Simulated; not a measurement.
Geometry relaxation of KI

- system: KI (Potassium Iodide)
- method: CAM-B3LYP/def2-TZVP, RKS, core potentials def2-TZVP

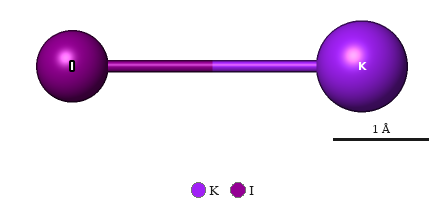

Fig. 1: The starting structure (ball-and-stick view, seen on its broad side). Sticks mark near contacts. Bond lengths as drawn: I–K 3.05 Å.

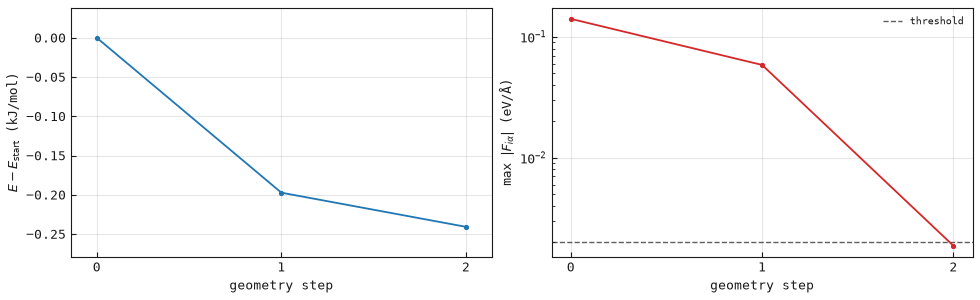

Fig. 2: Progress of the relaxation, step by step (the first geometry is step 0 here and step 1 in the log).

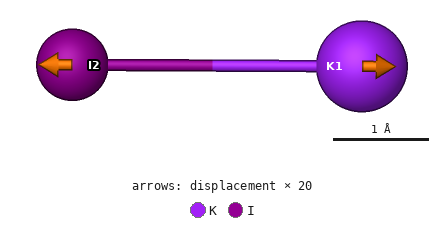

Fig. 3: The starting structure with the displacements as orange arrows, magnified 20 times (ball-and-stick view, seen at a tilt). The two geometries are laid on each other by the best rigid fit. The largest moves after the best rigid fit, 0.018 Å, are those of K1 and I2. Largest moves by element: K 0.018 Å, I 0.018 Å. Among the contacts that change: K1–I2 3.048 → 3.084 Å. The energy falls by 0.24 kJ/mol in 2 geometry steps. The largest force component goes from 0.14 to 0.0019 eV/Å. (Atoms are counted from 1 in the order of the input.)

These pictures come from the run below.

The input:
```yaml
crystal:
  periodic: [false, false, false]
  atoms:
    - symbol: K
      position_ang: [0.000000, 0.000000, 0.000000]
    - symbol: I
      position_ang: [0.000000, 0.000000, 3.047844]
basis:
  gaussian:
    orbitals: def2-TZVP
hamiltonian:
  xc: {name: CAM-B3LYP, parameters: {omega: 0.7/bohr}}
relax:
  f_tol: 0.002
```

Launch command:
```bash
dft run run.yaml --threads 1 --pin off --max-ram 3480MiB --events-out events.jsonl --progress --plain --runs-dir runs
```

Log:
```
The last accepted step is kept in runs//last_step.txt (removed where the run ends without a failure and the disk answers)
Functional definition: CAM-B3LYP
  name "CAM-B3LYP"
  parameter alpha = 0.19
  parameter beta = 0.46
  parameter omega = 0.33/bohr
  parameter ac = 0.81
  exchange = (1 - alpha - beta)*b88_x + beta*b88_x_sr(omega) + alpha*exact_x + beta*exact_x_lr(omega)
  correlation = (1 - ac)*vwn5_c + ac*lyp_c
  with omega = 0.7/bohr from the input
736 factors; their error is unknown
414 factors; integrals over basis functions are off by at most 1.6e-5 eV
mean field evaluation 1: about -24427.5989 eV, gradient 1.4e1 eV
mean field evaluation 2: about -24428.1630 eV, gradient 1.2e1 eV
mean field evaluation 4: about -24428.4169 eV, gradient 1.9e-1 eV
mean field evaluation 8: about -24428.6901 eV, gradient 5.3e-1 eV
mean field evaluation 16: about -24428.6903 eV, gradient 1.8e-5 eV
mean field -24428.69031502 eV, -897.7378107159 hartree, gradient 1.8e-5 eV, S^2 0.000000; 0 other end points of the search recorded, 0 dependent functions left out
the calculation of the forces begins
reference -24428.69041810 eV, -897.7378145039 hartree; 22, 22 occupied and 61, 61 virtual orbitals, 736 factors
relax step   1: F+E_penalty+E_count = -24428.69031502 eV  Δ(F+E_penalty+E_count) = +0.000e0 eV  max|allowed force component| = 1.408e-1 eV/Å  Δτ_max = 0.0000 Å  (29 SCF iters, accepted)
these checks for a lower state are left out or cut short: starts, cluster_reference, orbital_swaps, neighbouring_geometries, increment
736 factors; their error is unknown
414 factors; integrals over basis functions are off by at most 1.6e-5 eV
mean field -24428.69236025 eV, -897.7378858768 hartree, gradient 1.2e-5 eV, S^2 0.000000; 0 other end points of the search recorded, 0 dependent functions left out
the calculation of the forces begins
reference -24428.69246358 eV, -897.7378896739 hartree; 22, 22 occupied and 61, 61 virtual orbitals, 736 factors
relax step   2: F+E_penalty+E_count = -24428.69236025 eV  Δ(F+E_penalty+E_count) = -2.045e-3 eV  max|allowed force component| = 5.856e-2 eV/Å  Δτ_max = 0.0103 Å  (34 SCF iters, accepted)
these checks for a lower state are left out or cut short: starts, cluster_reference, orbital_swaps, neighbouring_geometries, increment
736 factors; their error is unknown
414 factors; integrals over basis functions are off by at most 1.6e-5 eV
mean field evaluation 32: about -24428.6928 eV, gradient 1.2e-5 eV
mean field -24428.69281076 eV, -897.7379024327 hartree, gradient 1.2e-5 eV, S^2 0.000000; 0 other end points of the search recorded, 0 dependent functions left out
the calculation of the forces begins
reference -24428.69291427 eV, -897.7379062368 hartree; 22, 22 occupied and 61, 61 virtual orbitals, 736 factors
relax step   3: F+E_penalty+E_count = -24428.69281076 eV  Δ(F+E_penalty+E_count) = -4.505e-4 eV  max|allowed force component| = 1.872e-3 eV/Å  Δτ_max = 0.0080 Å  (33 SCF iters, accepted)
736 factors; their error is unknown
414 factors; integrals over basis functions are off by at most 1.6e-5 eV
mean field -24428.69281076 eV, -897.7379024327 hartree, gradient 1.2e-5 eV, S^2 0.000000; 1 other end points of the search recorded, 0 dependent functions left out
the calculation of the forces begins
reference -24428.69291427 eV, -897.7379062368 hartree; 22, 22 occupied and 61, 61 virtual orbitals, 736 factors
Total energy: -24428.69291427 eV, -897.7379062368 hartree
Atom 0 at     0.000000    -0.000000    -0.018322 Å, force    -0.000000     0.000000     0.001872 eV/Å
Atom 1 at    -0.000000     0.000000     3.066166 Å, force     0.000000    -0.000000    -0.001872 eV/Å
Dipole moment:     0.000000     0.000000    -2.386130 e Å
```

Trajectory as extended XYZ (Å, eV, eV/Å), 3 frames, from step=1 to step=3:
```
2
Properties=species:S:1:pos:R:3:forces:R:3 step=1 energy=-24428.69031
K     0.0000    0.0000    0.0000    0.0000   0.0000  -0.1408
I     0.0000    0.0000    3.0478    0.0000   0.0000   0.1408
2
Properties=species:S:1:pos:R:3:forces:R:3 step=2 energy=-24428.69236
K     0.0000    0.0000   -0.0103    0.0000   0.0000  -0.0586
I     0.0000    0.0000    3.0581    0.0000   0.0000   0.0586
2
Properties=species:S:1:pos:R:3:forces:R:3 step=3 energy=-24428.69281
K     0.0000    0.0000   -0.0183    0.0000   0.0000   0.0019
I     0.0000    0.0000    3.0662    0.0000   0.0000  -0.0019
```

Key numbers:

| quantity | value |
| --- | --- |
| outcome | converged |
| total energy | −897.737906 hartree |
| basis functions | 83 |
| largest force | 0.002 eV/Å |
| SCF solution under orbital rotations | stable |
| dipole moment | 11.46 D |
| hardware | 1 thread of Arm Neoverse N1, 24 GiB of memory available, shared host |
| wall time | 23 s |
| peak memory | 0.18 GiB |
